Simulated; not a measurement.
# Run report: EuBi, single-point calculation

The run: single-point calculation of EuBi (F-43m, 4 atoms in the cell). Method and program: DFT r2SCAN, scalar-relativistic, plane waves, PAW.

The structure was built on a prototype by a generator; it need not be a known phase. The run did not end well. Figures and captions count atoms from 1; the log counts them from 0 in places.

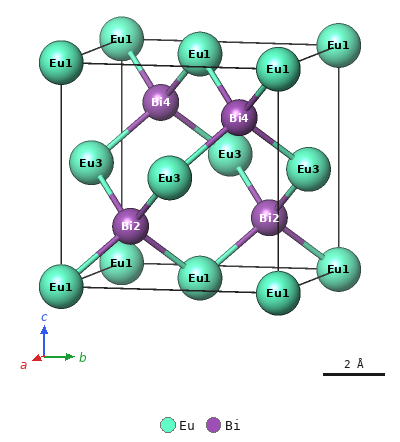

The input geometry (ball-and-stick view of the cell 2 times as large as that of the calculation, set on its symmetry axes, seen slightly off an axis; atoms are numbered from 1 in the order of the input). An atom can appear more than once, as a periodic image. Near neighbours in the periodic cell (some may lie outside the picture): Eu has 4 Bi at 3.20 Å; Bi has 4 Eu at 3.20 Å.

Input:
```yaml
crystal:
  lattice:
    - [0.0, 3.7006401712, 3.7006401712]
    - [7.4012803424, 3.7006401712, 3.7006401712]
    - [7.4012803424, 7.4012803424, 0.0]
  atoms:
    - { symbol: Eu, position: [0.0, 0.0, 0.0], spin: 7.52 }
    - { symbol: Bi, position: [0.25, 0.25, 0.0] }
    - { symbol: Eu, position: [0.0, 0.0, 0.5], spin: -7.52 }
    - { symbol: Bi, position: [0.25, 0.25, 0.5] }
basis:
  ecutwfc: 500
  ecutrho_ratio: 4
kpoints:
  mp_grid: { grid: [8, 8, 4] }
hamiltonian:
  xc: r2scan
scf:
  occupations: { method: gaussian, width: 0.05 }
  n_extra_bands: 31
output:
  forces: true
  stress: true
  eigenvalues: true
  populations: true
  hubbard: { sites: [{ species: Eu, l: f }] }
  dos: { projected: true, de: 0.02, nscf_kmesh: { grid: [12, 12, 6] } }
  bader: true
  write_density: true
  write_potential: true
  elf: true
  volumetric_format: npy
magnetization:
  spin_polarized: true
checkpoint:
  read: start.run
  write: ck
  compress: false
  write_wavefunctions: false
  write_every: 100000
```

Launch command:
```bash
dft run input.yaml --threads 2 --pin off --max-ram 2662MiB --backend cpu --events-out ev --progress --plain --runs-dir out
```

What the program printed:
```
Warning: checkpoint.read: spin seed differs: saved 0253b49d89d3…, current bb3bc7a45167…; the loaded state replaces the seed-built initial guess (but the starting_ns of a DFT+U solve that opens without the state's occupation matrices), so the run may converge into the producing seed's basin, or, where the symmetry group that follows from this deck's starting moments and starting_ns does not hold the saved magnetisation, lose that magnetisation at its first build. Where atoms have moved since the state was saved, this difference can also decide whether moments are moved with them. A self-consistent run of this deck without the state starts from its starting moments and, under a DFT+U term, its starting_ns
Warning: checkpoint.read: basis.fft_grid_basis: the saved state records [[1, 0, 0], [0, 1, -1], [-1, 1, 0]]; without it this run's FFT boxes would lie on [[1, 0, 0], [-1, 1, 0], [0, -1, 1]]; this run lays them on the saved basis, on which the saved density and orbitals are stored
Eu: projections on atomic orbitals take those of the free atom [Kr 4d10] 4f7 5s2 5p6 5d0 6s2, of charge +0.00 (hamiltonian.pseudopotentials.projection_atoms); the dataset's partial waves leave at most 1.0e-3 of an orbital's norm unspanned inside its sphere
scf.n_extra_bands = 31 over 32 filled bands (N_el = 64.0): the run solves 63 bands
Engine: dft, aarch64-unknown-linux-gnu
Pseudopotentials: kind: paw
Pseudopotential: Eu, paw, valence charge 17, recommended cutoff 500 eV (meta_gga), Eu.paw
Pseudopotential: Bi, paw, valence charge 15, recommended cutoff 500 eV (meta_gga), Bi.paw
Functional definition: r2SCAN
  parameter k0 = 0.174
  parameter k1 = 0.065
  parameter a1 = 4.9479
  exchange = r2scan_x(k0 = k0, k1 = k1, a1 = a1)
  correlation = r2scan_c
Crystal: 4 atoms, lattice volume = 202.717 Å³
Basis set: ecut = 500 eV, 5223 PW (Γ), FFT grids on a1, a2−a3, −a1+a2, exchange–correlation on 160×160×216 points (64 copies of the dense FFT grid, shifted against one another)
Bands: 63, of which v1, the nominal top of the filled ones, is band 32 counted from 1 (31 counted from 0)
Symmetry: 8 space group operations
Space group: P-4m2 (ITA 115), of the structure as read, at distance tolerance 5.9e-5 Å
Magnetic group: BNS 115.290 (UNI 950), of the structure as read, at distance tolerance 5.9e-5 Å
k-points: 39 of 256 (time reversal used)
Non-local potential: Eu, projectors of the file, l = 0: 3, l = 1: 2, l = 2: 2, l = 3: 3
Non-local potential: Bi, projectors of the file, l = 0: 2, l = 1: 2, l = 2: 2, l = 3: 2
PAW form: soft (Blöchl's): semilocal exchange-correlation on the pseudo side does not see the compensation charge
PAW frozen core: Eu, regenerated for the run's functional (the file was generated under x = pbe(κ = 0.804, μ = 0.2195149727645171), c = pbe(β = 0.06672455060314922))
PAW frozen core: Bi, regenerated for the run's functional (the file was generated under x = pbe(κ = 0.804, μ = 0.2195149727645171), c = pbe(β = 0.06672455060314922))
PAW one-centre angular grid: Eu, 2702 points (default); XC on 160 Gauss nodes
PAW one-centre angular grid: Bi, 590 points (default); XC on 160 Gauss nodes
Initial density: read from a saved state, or passed on in memory by an earlier SCF of this step, an earlier step, the calling program or the single point that the run made first
Stability of the state it starts from, as read at its close in the collinear treatment: not read, because the mixer in use, unlike msr1, does not test its closes by its own steps (another_mixer); its run was given moments
Starting moments: Σ|m| = 15.04 μB on 2 of 4 sites; this step starts from the density that it was given
Initial wavefunctions: pseudopotential atomic-orbital guess
Functional: x = r2scan, c = r2scan; τ floored in thin density (d = 2e-4 eV/Å³)
the translation (0, 0, 0.5) carries every atom to within crystal.symmetry.tolerance of an atom of its element with the starting moment reversed, but both spin channels are solved: the run starts from a saved state that isn't shown to keep it, or this solve from the single point that its walk made first
iter 1 solved again at ethr=5.91e-8 eV; its pass at ethr=3.10e-3 eV (dr2=3.78e-5 eV) is discarded
SCF iter   1: F=—  HF=-42383.859427 eV  |F-HF|=—  |Δ(HF+E_count)|=         —  Δρ=3.37e-7 (↑3.37e-7 ↓3.17e-7)  dr2=4.82e-10  dr2_τ=4.18e-11  dr2_m=5.33e-11  M=0.000 μB ∫|m|=14.936 μB  β_m=0.30  ethr=5.91e-8  ⟨swp⟩=8.6  Hψ=40477  notcnv=0  defer=25
eigensolver tolerance schedule: the retry pair's looser diagonalisation over-reported the residual by 78461.62 of it (diagonalisation noise at an unbounded share of the residual, at the tolerance the schedule requests for it); recorded, not acted on — ethr = c·dr2/N_el stays at c = 1.0e-1
preconditioner: auto → none  [metal: Δε(μ)=0.022 eV  Ē_g=8.306 eV  σ=0.050 eV  W_gap=0.25  n_scr=36 (ndim 8)  ℏωp=13.8 eV  f_vac=0.150  D(μ)=7.60/eV (n_scr^D=58)]
SCF iter   2: F=-42383.859426 eV  HF=-42383.859426 eV  |F-HF|=4.37e-9  |Δ(HF+E_count)|=   4.31e-7  Δρ=1.15e-6 (↑1.01e-6 ↓1.15e-6)  dr2=4.94e-9  dr2_τ=3.60e-11  dr2_m=1.09e-9  M=-0.000 μB ∫|m|=14.936 μB  ethr=1.00e-12  ⟨swp⟩=17.7  Hψ=39298  notcnv=0
SCF 1 converged in 2 iterations: F = -42383.859426 eV  dr2 = 4.94e-9
  greatest PAW one-centre occupation: 0.997 electrons in one spin orbital (limit 2), on the Eu atom at site 2 (counted from 0), in its partial waves of l = 0
```

What the run reported:

- outcome: stopped at the time limit
- space group (tolerance 0.01 Å): F-43m (216)
- hardware: 2 threads of Arm Neoverse N1, 24 GiB of memory available, shared host
- wall time: 2.9 min (CPU time 5.7 min)
- peak memory: 1.4 GiB

The run was cut off by its time limit, so the output is incomplete.
